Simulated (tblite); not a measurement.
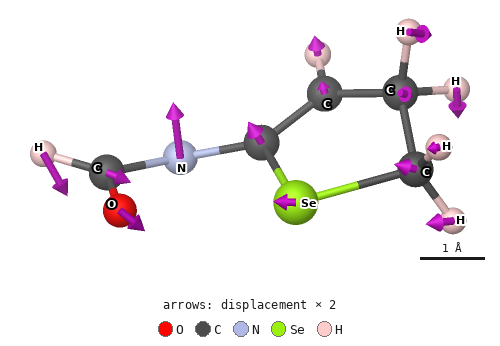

A relaxation of C$_{5}$H$_{6}$NOSe (multiplicity 2). The starting structure is drawn; purple arrows show the displacements, 2 times their true length. The two geometries are superimposed by the best rigid fit.

Style: ball-and-stick. Shown from a free direction.

These are results of tblite 0.8.0, GFN2-xTB geometry optimisation, gas phase, not measurements. 

What happened in the run?

Answer. The largest move after the best rigid fit is that of the N atom, 0.48 Å. By element the largest moves are N 0.48 Å, H 0.40 Å, O 0.26 Å, C 0.22 Å, Se 0.18 Å. Near-neighbour distances that change, for instance: O–Se 2.778 → 2.428 Å, C–Se 3.307 → 2.963 Å, C–N 1.425 → 1.315 Å, C–N 1.434 → 1.334 Å. Among the angles between lasting bonds that change: C–C–Se 99.1° → 108.8°, O–C–N 116.0° → 125.4°, C–C–H 119.0° → 111.2°. Among other motions, torsion angles change about C–N by about 35°, C–N by about 35°. After 76 geometry steps the energy has fallen by 150.7 kJ/mol.

The GFN2-xTB geometry optimisation behind this (14 atoms in its input) took 0.39 s (wall time) on one thread of Arm Neoverse V2, with a peak memory of 0.18 GiB. The host was shared with other jobs, which can slow a run.
